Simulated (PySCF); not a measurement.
**C2H6O2Si: core binding energies at several levels of theory**

How much do the core binding energies of C2H6O2Si (`O=COC[SiH3]`) depend on the level of theory, and what does each level cost?

Computed with PySCF 2.14.0, with density-fitted response routines of our own, on a single molecule in the gas phase. Atoms count from 0, in the outputs and in this text.

## Step 1: The starting structure

11 atoms, charge 0, multiplicity 1; geometry from: GFN2-xTB. The atoms were then displaced at random by about 0.01 Å, so the start is not that level's minimum.

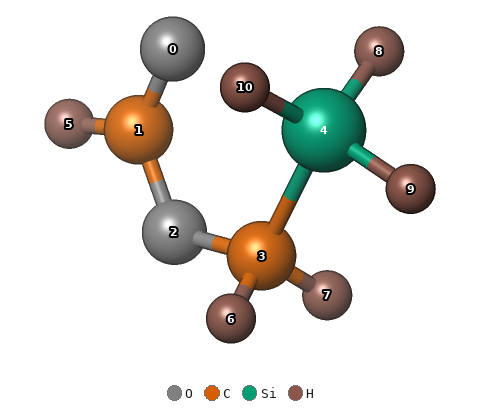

The starting geometry (oxygen grey, carbon orange, silicon teal, hydrogen brown), atoms numbered.

## Step 2: Geometry optimisation at PBE0-D3(BJ)/def2-SVP

What the job is given:

```
{"job": {"xc": "PBE0", "basis": "def2-SVP", "d3": "d3bj", "grid": 1, "shake": 0.01, "kind": "geom"}, "charge": 0, "multiplicity": 1}
O      0.931210    -1.174870     0.940410
C      1.648670    -0.293770     0.539270
O      1.318190     0.736610    -0.190410
C     -0.007610     0.886280    -0.566040
Si    -1.254300    -0.500520     0.019270
H      2.729800    -0.279930     0.761000
H     -0.342980     1.855230    -0.179300
H     -0.024110     0.955900    -1.656600
H     -0.990640    -1.768470    -0.592560
H     -2.500040     0.020060    -0.569180
H     -1.470070    -0.462350     1.478460
```

Command:

```sh
> OMP_NUM_THREADS=1 python probes_run.py task.json out
```

The driver reads the jobs from task.json and runs them one after another.

What it wrote:

```text
step   0  E = -519.11130196  max force = 0.031581
step   1  E = -519.11649720  max force = 0.006907
step   2  E = -519.11498686  max force = 0.023527
step   3  E = -519.11642055  max force = 0.009363
step   4  E = -519.11676704  max force = 0.005025
step   5  E = -519.11691834  max force = 0.001338
step   6  E = -519.11692134  max force = 0.000871
step   7  E = -519.11694100  max force = 0.000176
step   8  E = -519.11694051  max force = 0.000320
optimisation converged
```

It took 26 s on 1 thread of Arm Neoverse V2, shared host; peak memory 0.43 GiB.

Relaxation path: (the energy doesn't fall at every step)

```csv
step,energy from step 0 (eV),largest force component (eV/Å)
0,0.0000,1.6240
1,-0.1414,0.3552
2,-0.1003,1.2098
3,-0.1393,0.4815
4,-0.1487,0.2584
5,-0.1528,0.0688
6,-0.1529,0.0448
7,-0.1534,0.0091
8,-0.1534,0.0165
```

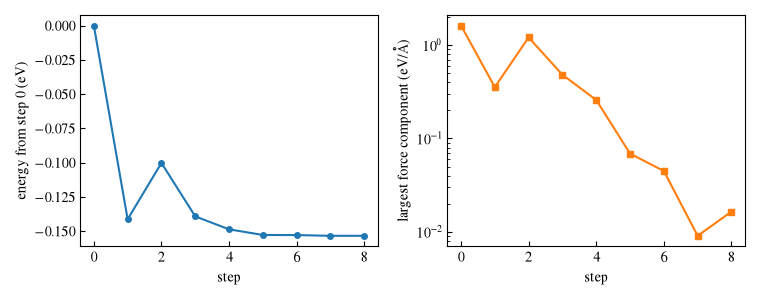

Energy and largest force along the relaxation.

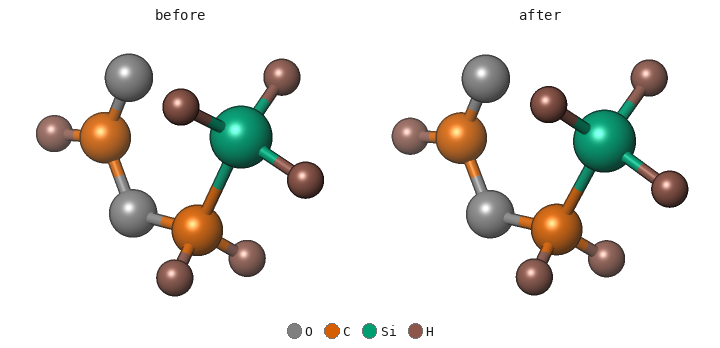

The geometry before (left) and after (right).

Close pairs (by a distance rule), those that changed most:

```csv
bond,before (Å),after (Å),change (Å)
Si4–H8,1.432,1.488,+0.056
O2–C3,1.386,1.434,+0.048
C3–Si4,1.954,1.916,-0.038
Si4–H9,1.473,1.506,+0.033
C1–O2,1.305,1.318,+0.013
Si4–H10,1.476,1.488,+0.012
C3–H7,1.093,1.102,+0.009
C3–H6,1.096,1.102,+0.006
```

The final coordinates are the input of the step that follows.

```csv
at the end point,value
point group (found at 0.08 Å tolerance),Cs
"rotational constants (GHz, main isotopes)","6.774, 3.302, 2.315"
dipole moment (D),1.98
```

## Step 3: Core-electron binding energies: SCAN, X2C

What the job is given:

```
{"job": {"kind": "xps"}, "charge": 0, "multiplicity": 1}
O      1.009731    -1.371857     1.320693
C      1.735931    -0.494890     0.934152
O      1.368712     0.544198     0.210459
C     -0.009841     0.666612    -0.164400
Si    -1.290641    -0.666324     0.339905
H      2.823024    -0.447409     1.143113
H     -0.357234     1.635825     0.228852
H     -0.027737     0.753803    -1.262686
H     -1.077773    -1.997554    -0.290310
H     -2.521418    -0.081008    -0.301457
H     -1.569476    -0.740553     1.799564
```

Method: delta-SCF UKS SCAN, pcX-2 on the ionised atom, pcseg-1 elsewhere, spin-free X2C.

What it wrote:

```text
ground state, core basis on atom 0 (O), 135 functions
  cycle   1  E = -520.19254295  |g| = 8.63e-01
  cycle   2  E = -519.55106960  |g| = 1.98e+00
  cycle   3  E = -520.28905125  |g| = 4.19e-01
  cycle   4  E = -520.32113833  |g| = 1.44e-01
  cycle   5  E = -520.32490396  |g| = 2.38e-02
  cycle   6  E = -520.32499414  |g| = 1.26e-02
  cycle   7  E = -520.32503095  |g| = 3.80e-03
  cycle   8  E = -520.32503170  |g| = 1.02e-03
  cycle   9  E = -520.32503613  |g| = 1.87e-04
  E(ground) = -520.36471828 Eh
hole in O 1s of atom 0
  cycle   1  E = -499.71196880  |g| = 2.22e+00
  cycle   2  E = -498.88697446  |g| = 2.39e+00
  cycle   3  E = -500.23152202  |g| = 8.64e-01
  cycle   4  E = -500.35887482  |g| = 6.74e-01
  cycle   5  E = -500.53636590  |g| = 7.60e-02
  cycle   6  E = -500.53806550  |g| = 3.27e-02
  cycle   7  E = -500.53858615  |g| = 8.21e-03
  cycle   8  E = -500.53861968  |g| = 3.03e-03
  cycle   9  E = -500.53862424  |g| = 1.16e-03
  cycle  10  E = -500.53862575  |g| = 4.22e-04
  E(ion) = -500.57952700 Eh   <S^2> = 0.7650   hole on atom = 1.000   binding energy = 538.382 eV
ground state, core basis on atom 1 (C), 135 functions
  cycle   1  E = -520.30217512  |g| = 8.50e-02
  cycle   2  E = -520.29782357  |g| = 1.63e-01
  cycle   3  E = -520.30271782  |g| = 3.33e-02
  cycle   4  E = -520.30288334  |g| = 1.72e-02
  cycle   5  E = -520.30293964  |g| = 1.35e-03
  cycle   6  E = -520.30294074  |g| = 2.44e-04
  E(ground) = -520.34540294 Eh
hole in C 1s of atom 1
  cycle   1  E = -508.91683904  |g| = 1.50e+00
  cycle   2  E = -506.47018878  |g| = 2.41e+00
  cycle   3  E = -509.24931016  |g| = 5.87e-01
  cycle   4  E = -509.40289832  |g| = 3.68e-01
  cycle   5  E = -509.39406508  |g| = 3.88e-01
  cycle   6  E = -509.43689090  |g| = 2.25e-01
  cycle   7  E = -509.45703544  |g| = 1.56e-02
  cycle   8  E = -509.45714683  |g| = 7.32e-03
  cycle   9  E = -509.45718052  |g| = 2.94e-03
  cycle  10  E = -509.45718582  |g| = 1.16e-03
  cycle  11  E = -509.45718877  |g| = 6.85e-04
  cycle  12  E = -509.45718998  |g| = 2.71e-04
  E(ion) = -509.49796608 Eh   <S^2> = 0.7804   hole on atom = 1.000   binding energy = 295.174 eV
ground state, core basis on atom 2 (O), 135 functions
  cycle   1  E = -520.32617080  |g| = 1.04e-01
  cycle   2  E = -520.32333973  |g| = 1.32e-01
  cycle   3  E = -520.32550940  |g| = 7.68e-02
  cycle   4  E = -520.32661676  |g| = 1.29e-02
  cycle   5  E = -520.32664870  |g| = 1.67e-03
  cycle   6  E = -520.32664720  |g| = 4.60e-04
  E(ground) = -520.36724976 Eh
hole in O 1s of atom 2
  cycle   1  E = -499.65511549  |g| = 2.23e+00
  cycle   2  E = -497.78368373  |g| = 2.89e+00
  cycle   3  E = -499.99581179  |g| = 1.03e+00
  cycle   4  E = -500.21878961  |g| = 8.14e-01
  cycle   5  E = -500.46176375  |g| = 1.99e-01
  cycle   6  E = -500.47960625  |g| = 6.98e-02
  cycle   7  E = -500.48171270  |g| = 1.21e-02
  cycle   8  E = -500.48178762  |g| = 2.40e-03
  cycle   9  E = -500.48179058  |g| = 8.31e-04
  cycle  10  E = -500.48179264  |g| = 3.36e-04
  E(ion) = -500.52245883 Eh   <S^2> = 0.7639   hole on atom = 1.000   binding energy = 540.004 eV
ground state, core basis on atom 3 (C), 135 functions
  cycle   1  E = -520.29827315  |g| = 9.23e-02
  cycle   2  E = -520.29413218  |g| = 1.64e-01
  cycle   3  E = -520.29893966  |g| = 3.96e-02
  cycle   4  E = -520.29911514  |g| = 2.70e-02
  cycle   5  E = -520.29925353  |g| = 1.36e-03
  cycle   6  E = -520.29925583  |g| = 3.62e-04
  E(ground) = -520.34115105 Eh
hole in C 1s of atom 3
  cycle   1  E = -508.99341843  |g| = 1.50e+00
  cycle   2  E = -506.64244497  |g| = 2.54e+00
  cycle   3  E = -509.00593448  |g| = 1.14e+00
  cycle   4  E = -509.45131696  |g| = 5.42e-01
  cycle   5  E = -509.54880353  |g| = 1.71e-01
  cycle   6  E = -509.55937982  |g| = 6.02e-02
  cycle   7  E = -509.56085818  |g| = 2.21e-02
  cycle   8  E = -509.56102960  |g| = 8.39e-03
  cycle   9  E = -509.56107039  |g| = 2.40e-03
  cycle  10  E = -509.56107796  |g| = 1.05e-03
  cycle  11  E = -509.56107895  |g| = 2.64e-04
  E(ion) = -509.60162227 Eh   <S^2> = 0.7737   hole on atom = 1.000   binding energy = 292.237 eV
ground state, core basis on atom 4 (Si), 146 functions
  cycle   1  E = -520.39065195  |g| = 2.87e-01
  cycle   2  E = -520.39071357  |g| = 3.80e-02
  cycle   3  E = -520.39064550  |g| = 3.42e-02
  cycle   4  E = -520.39080591  |g| = 1.28e-02
  cycle   5  E = -520.39083622  |g| = 2.63e-03
  cycle   6  E = -520.39083847  |g| = 8.17e-04
  cycle   7  E = -520.39083841  |g| = 1.54e-04
  E(ground) = -520.39161895 Eh
hole in Si 1s of atom 4
  cycle   1  E = -451.46985619  |g| = 4.35e+00
  cycle   2  E = -451.64466050  |g| = 2.10e+00
  cycle   3  E = -452.23823913  |g| = 7.18e-01
  cycle   4  E = -452.45729066  |g| = 4.03e-01
  cycle   5  E = -452.50386725  |g| = 2.27e-01
  cycle   6  E = -452.52257664  |g| = 7.67e-02
  cycle   7  E = -452.52442558  |g| = 3.05e-02
  cycle   8  E = -452.52480275  |g| = 5.25e-03
  cycle   9  E = -452.52481531  |g| = 1.99e-03
  cycle  10  E = -452.52481769  |g| = 3.62e-04
  E(ion) = -452.53343071 Eh   <S^2> = 0.7524   hole on atom = 1.000   binding energy = 1846.515 eV
hole in Si 2p of atom 4
  cycle   1  E = -516.12886805  |g| = 1.23e+00
  cycle   2  E = -516.02652324  |g| = 1.07e+00
  cycle   3  E = -516.40898681  |g| = 2.79e-01
  cycle   4  E = -516.44117205  |g| = 1.49e-01
  cycle   5  E = -516.44706398  |g| = 7.58e-02
  cycle   6  E = -516.44896691  |g| = 3.57e-02
  cycle   7  E = -516.44946357  |g| = 7.30e-03
  cycle   8  E = -516.44948453  |g| = 2.21e-03
  cycle   9  E = -516.44948668  |g| = 3.94e-04
  E(ion) = -516.46143936 Eh   <S^2> = 0.7524   hole on atom = 1.002   binding energy = 106.946 eV
  2p3/2 = 106.726 eV   2p1/2 = 107.349 eV
```

Run time: 24 s. Hardware: 1 thread of Arm Neoverse V2, shared host; peak memory 0.52 GiB.

The holes in one table. −ε is the ground-state orbital energy:

```csv
hole,stands for,environment,ΔSCF (eV; 2p as the shell's mean),−ε (eV),⟨S²⟩
O1s on O0,O0,ester carbonyl oxygen,538.38,516.9,0.765
C1s on C1,C1,ester carbonyl carbon,295.17,277.5,0.780
O1s on O2,O2,ester alkoxy oxygen,540.00,518.5,0.764
C1s on C3,C3,sp3 CH2 bonded to O and Si,292.24,275.3,0.774
Si1s on Si4,Si4,"silicon bonded to C, 3 H",1846.52,1793.2,0.752
Si2p on Si4,Si4,"silicon bonded to C, 3 H",106.93,96.0,0.752
```

With the spin-orbit splitting: Si4 2p3/2 106.73, 2p1/2 107.35 eV. The table gives each 2p level as the mean over the whole 2p shell (two parts 2p3/2, one part 2p1/2), which differs a little from the single hole in the log.

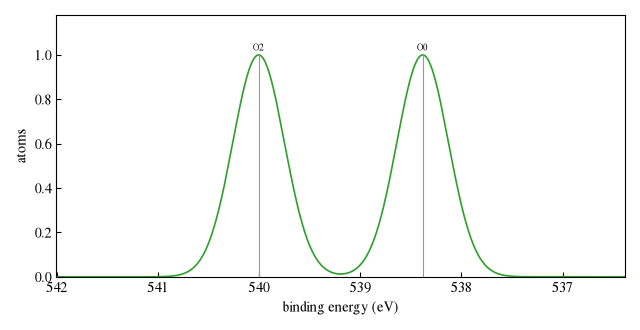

The O1s photoelectron lines, weighted by the number of atoms. Lines are broadened to a width of 0.60 eV (Gaussian).

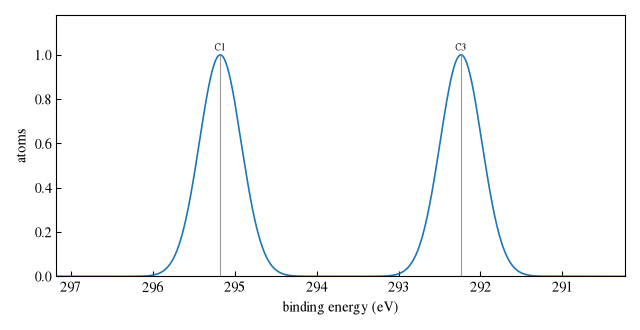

The C1s photoelectron lines, weighted by the number of atoms. Lines are broadened to a width of 0.60 eV (Gaussian).

## Step 4: Core holes by ΔSCF: B3LYP, X2C

Same as in step 3 but for these lines:

```diff
@@ -1,2 +1,2 @@
-{"job": {"kind": "xps"}, "charge": 0, "multiplicity": 1}
+{"job": {"kind": "xps", "xc": "B3LYP"}, "charge": 0, "multiplicity": 1}
 O      1.009731    -1.371857     1.320693
```

With the program's defaults for keys left out, this is: delta-SCF UKS B3LYP, pcX-2 on the ionised atom, pcseg-1 elsewhere, spin-free X2C.

What it wrote:

```text
ground state, core basis on atom 0 (O), 135 functions
  cycle   1  E = -520.30650973  |g| = 8.92e-01
  cycle   2  E = -519.84012364  |g| = 1.80e+00
  cycle   3  E = -520.43067154  |g| = 3.11e-01
  cycle   4  E = -520.44731065  |g| = 1.09e-01
  cycle   5  E = -520.44943551  |g| = 1.21e-02
  cycle   6  E = -520.44946651  |g| = 3.49e-03
  cycle   7  E = -520.44946734  |g| = 1.02e-03
  cycle   8  E = -520.44946973  |g| = 3.09e-04
  E(ground) = -520.44936141 Eh
hole in O 1s of atom 0
  cycle   1  E = -499.84853281  |g| = 2.23e+00
  cycle   2  E = -499.25806877  |g| = 2.31e+00
  cycle   3  E = -500.48701177  |g| = 6.94e-01
  cycle   4  E = -500.54731193  |g| = 5.66e-01
  cycle   5  E = -500.66936249  |g| = 5.46e-02
  cycle   6  E = -500.67022751  |g| = 1.97e-02
  cycle   7  E = -500.67040724  |g| = 2.56e-03
  cycle   8  E = -500.67040957  |g| = 8.85e-04
  cycle   9  E = -500.67040992  |g| = 4.64e-04
  E(ion) = -500.67028590 Eh   <S^2> = 0.7582   hole on atom = 1.000   binding energy = 538.216 eV
ground state, core basis on atom 1 (C), 135 functions
  cycle   1  E = -520.42797664  |g| = 6.39e-02
  cycle   2  E = -520.42660732  |g| = 9.93e-02
  cycle   3  E = -520.42833123  |g| = 2.25e-02
  cycle   4  E = -520.42839740  |g| = 1.22e-02
  cycle   5  E = -520.42842528  |g| = 1.43e-03
  cycle   6  E = -520.42842619  |g| = 1.11e-04
  E(ground) = -520.42839439 Eh
hole in C 1s of atom 1
  cycle   1  E = -509.04239946  |g| = 1.50e+00
  cycle   2  E = -506.82791437  |g| = 2.31e+00
  cycle   3  E = -509.38562003  |g| = 5.54e-01
  cycle   4  E = -509.54005306  |g| = 3.02e-01
  cycle   5  E = -509.54259206  |g| = 2.85e-01
  cycle   6  E = -509.56670344  |g| = 1.43e-01
  cycle   7  E = -509.57448160  |g| = 8.32e-03
  cycle   8  E = -509.57452843  |g| = 3.48e-03
  cycle   9  E = -509.57454139  |g| = 1.84e-03
  cycle  10  E = -509.57454665  |g| = 1.11e-03
  cycle  11  E = -509.57455091  |g| = 6.06e-04
  cycle  12  E = -509.57455312  |g| = 3.20e-04
  E(ion) = -509.57449961 Eh   <S^2> = 0.7673   hole on atom = 1.000   binding energy = 295.350 eV
ground state, core basis on atom 2 (O), 135 functions
  cycle   1  E = -520.45075449  |g| = 6.91e-02
  cycle   2  E = -520.45030845  |g| = 5.83e-02
  cycle   3  E = -520.45052507  |g| = 4.61e-02
  cycle   4  E = -520.45088830  |g| = 9.73e-03
  cycle   5  E = -520.45090483  |g| = 5.37e-04
  cycle   6  E = -520.45090417  |g| = 1.58e-04
  E(ground) = -520.45091310 Eh
hole in O 1s of atom 2
  cycle   1  E = -499.79304873  |g| = 2.24e+00
  cycle   2  E = -498.66452436  |g| = 2.62e+00
  cycle   3  E = -500.33976815  |g| = 8.29e-01
  cycle   4  E = -500.45111855  |g| = 6.59e-01
  cycle   5  E = -500.61146198  |g| = 9.18e-02
  cycle   6  E = -500.61460753  |g| = 3.28e-02
  cycle   7  E = -500.61509134  |g| = 5.42e-03
  cycle   8  E = -500.61510553  |g| = 1.09e-03
  cycle   9  E = -500.61510649  |g| = 3.33e-04
  E(ion) = -500.61508047 Eh   <S^2> = 0.7578   hole on atom = 1.000   binding energy = 539.760 eV
ground state, core basis on atom 3 (C), 135 functions
  cycle   1  E = -520.42369820  |g| = 6.28e-02
  cycle   2  E = -520.42266918  |g| = 8.95e-02
  cycle   3  E = -520.42402373  |g| = 2.25e-02
  cycle   4  E = -520.42408078  |g| = 1.44e-02
  cycle   5  E = -520.42412102  |g| = 1.14e-03
  cycle   6  E = -520.42412143  |g| = 1.72e-04
  E(ground) = -520.42399376 Eh
hole in C 1s of atom 3
  cycle   1  E = -509.12251126  |g| = 1.51e+00
  cycle   2  E = -507.83538843  |g| = 2.19e+00
  cycle   3  E = -509.54403216  |g| = 5.79e-01
  cycle   4  E = -509.57148377  |g| = 5.49e-01
  cycle   5  E = -509.67974145  |g| = 1.01e-01
  cycle   6  E = -509.68365896  |g| = 3.38e-02
  cycle   7  E = -509.68410025  |g| = 1.08e-02
  cycle   8  E = -509.68414408  |g| = 2.88e-03
  cycle   9  E = -509.68414899  |g| = 7.77e-04
  cycle  10  E = -509.68414946  |g| = 2.68e-04
  E(ion) = -509.68406557 Eh   <S^2> = 0.7614   hole on atom = 1.000   binding energy = 292.248 eV
ground state, core basis on atom 4 (Si), 146 functions
  cycle   1  E = -520.48917424  |g| = 1.65e-01
  cycle   2  E = -520.48926379  |g| = 3.83e-02
  cycle   3  E = -520.48930448  |g| = 2.43e-02
  cycle   4  E = -520.48939493  |g| = 9.01e-03
  cycle   5  E = -520.48941068  |g| = 2.40e-03
  cycle   6  E = -520.48941376  |g| = 4.13e-04
  E(ground) = -520.48933627 Eh
hole in Si 1s of atom 4
  cycle   1  E = -451.60487358  |g| = 4.39e+00
  cycle   2  E = -451.97190755  |g| = 1.99e+00
  cycle   3  E = -452.51688929  |g| = 5.71e-01
  cycle   4  E = -452.63690919  |g| = 3.15e-01
  cycle   5  E = -452.67078106  |g| = 1.46e-01
  cycle   6  E = -452.67893878  |g| = 3.46e-02
  cycle   7  E = -452.67933615  |g| = 1.01e-02
  cycle   8  E = -452.67937648  |g| = 2.10e-03
  cycle   9  E = -452.67937841  |g| = 4.11e-04
  E(ion) = -452.67930170 Eh   <S^2> = 0.7519   hole on atom = 1.000   binding energy = 1845.205 eV
hole in Si 2p of atom 4
  cycle   1  E = -516.23386715  |g| = 1.22e+00
  cycle   2  E = -516.25358402  |g| = 9.70e-01
  cycle   3  E = -516.54168767  |g| = 1.85e-01
  cycle   4  E = -516.55357221  |g| = 1.20e-01
  cycle   5  E = -516.55810459  |g| = 4.76e-02
  cycle   6  E = -516.55892724  |g| = 1.69e-02
  cycle   7  E = -516.55903606  |g| = 2.41e-03
  cycle   8  E = -516.55903859  |g| = 7.02e-04
  cycle   9  E = -516.55903885  |g| = 2.28e-04
  E(ion) = -516.55896391 Eh   <S^2> = 0.7525   hole on atom = 1.002   binding energy = 106.951 eV
  2p3/2 = 106.729 eV   2p1/2 = 107.348 eV
```

It took 28 s on 1 thread of Arm Neoverse V2, shared host; peak memory 0.59 GiB.

Binding energies by hole, beside the orbital energy of the ground state; the difference holds orbital relaxation and, for a density functional, its self-interaction error:

```csv
hole,stands for,environment,ΔSCF (eV; 2p as the shell's mean),−ε (eV),⟨S²⟩
O1s on O0,O0,ester carbonyl oxygen,538.22,521.2,0.758
C1s on C1,C1,ester carbonyl carbon,295.35,280.9,0.767
O1s on O2,O2,ester alkoxy oxygen,539.76,522.7,0.758
C1s on C3,C3,sp3 CH2 bonded to O and Si,292.25,278.6,0.761
Si1s on Si4,Si4,"silicon bonded to C, 3 H",1845.21,1802.8,0.752
Si2p on Si4,Si4,"silicon bonded to C, 3 H",106.94,98.7,0.753
```

With the spin-orbit splitting: Si4 2p3/2 106.73, 2p1/2 107.35 eV. The table gives each 2p level as the mean over the whole 2p shell (two parts 2p3/2, one part 2p1/2), which differs a little from the single hole in the log.

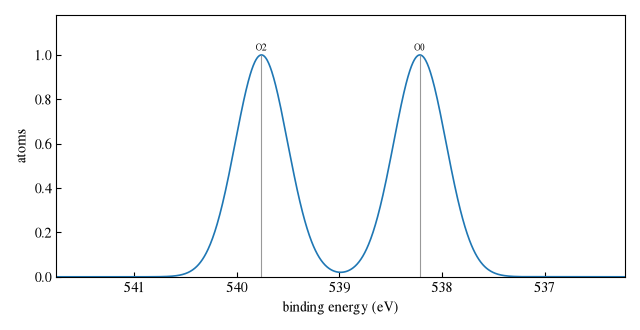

The O1s photoelectron lines, weighted by the number of atoms. Lines are broadened to a width of 0.60 eV (Gaussian).

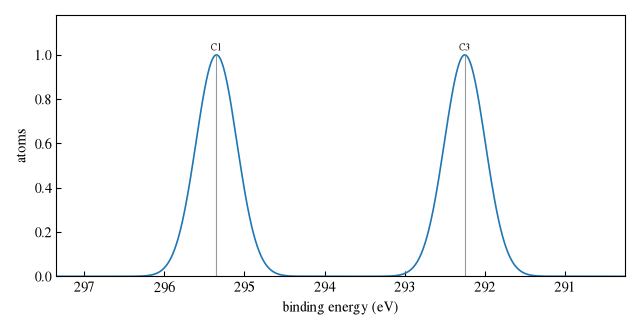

The C1s photoelectron lines, weighted by the number of atoms. Lines are broadened to a width of 0.60 eV (Gaussian).

(Part 1 of 4 ends here.)
